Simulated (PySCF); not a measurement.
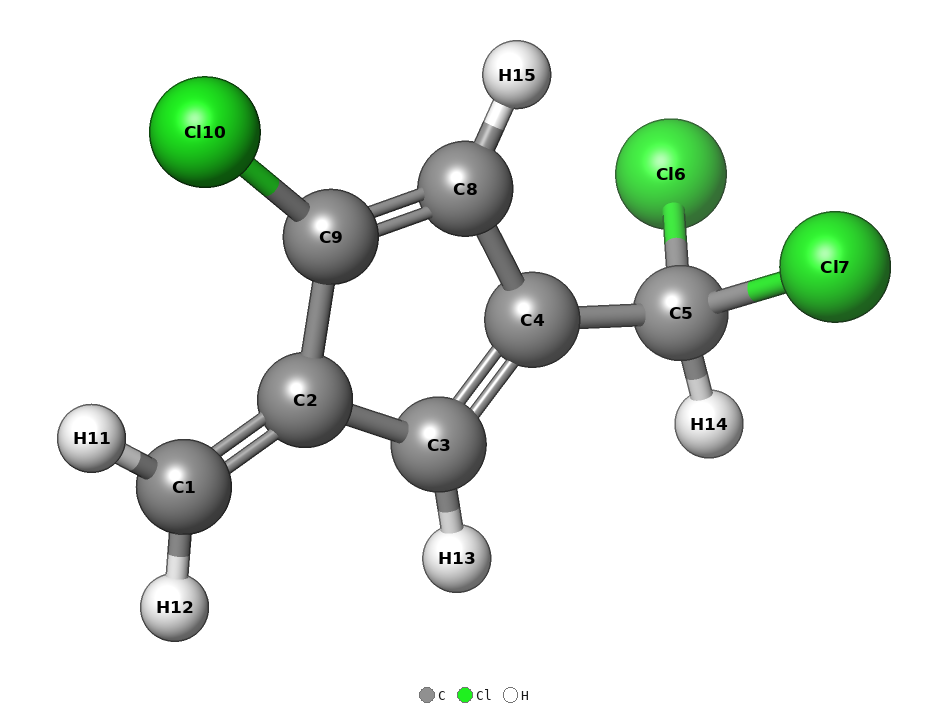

The geometry was computed by an optimisation with PBE0-D3(BJ)/def2-SVP. No frequency run is at hand to confirm it as a minimum. Electric field gradients from the ground-state density, PBE0/pcSseg-1 in acetonitrile (IEF-PCM) (PySCF 2.14.0), non-relativistic apart from any core potentials.

Give the largest field-gradient component, the quadrupole coupling constant and the asymmetry for 35Cl at Cl6 (Q = −81.7 mb), 35Cl at Cl10 (Q = −81.7 mb), 2H at H11 (Q = 2.86 mb), 2H at H12 (Q = 2.86 mb), 2H at H13 (Q = 2.86 mb), 2H at H14 (Q = 2.86 mb).

```json
{"atom": "Cl6", "V_zz (a.u.)": "4.021", "e²qQ/h (MHz)": "−77.2", "η": "0.03"}
{"atom": "Cl10", "V_zz (a.u.)": "3.875", "e²qQ/h (MHz)": "−74.4", "η": "0.08"}
{"atom": "H11", "V_zz (a.u.)": "0.296", "e²qQ/h (MHz)": "0.199", "η": "0.02"}
{"atom": "H12", "V_zz (a.u.)": "0.298", "e²qQ/h (MHz)": "0.200", "η": "0.02"}
{"atom": "H13", "V_zz (a.u.)": "0.305", "e²qQ/h (MHz)": "0.205", "η": "0.08"}
{"atom": "H14", "V_zz (a.u.)": "0.275", "e²qQ/h (MHz)": "0.185", "η": "0.02"}
```

Cost: the PBE0/pcSseg-1 NMR shielding run behind this (15 atoms in its input) took 33 s (wall time) on one thread (processor not recorded).
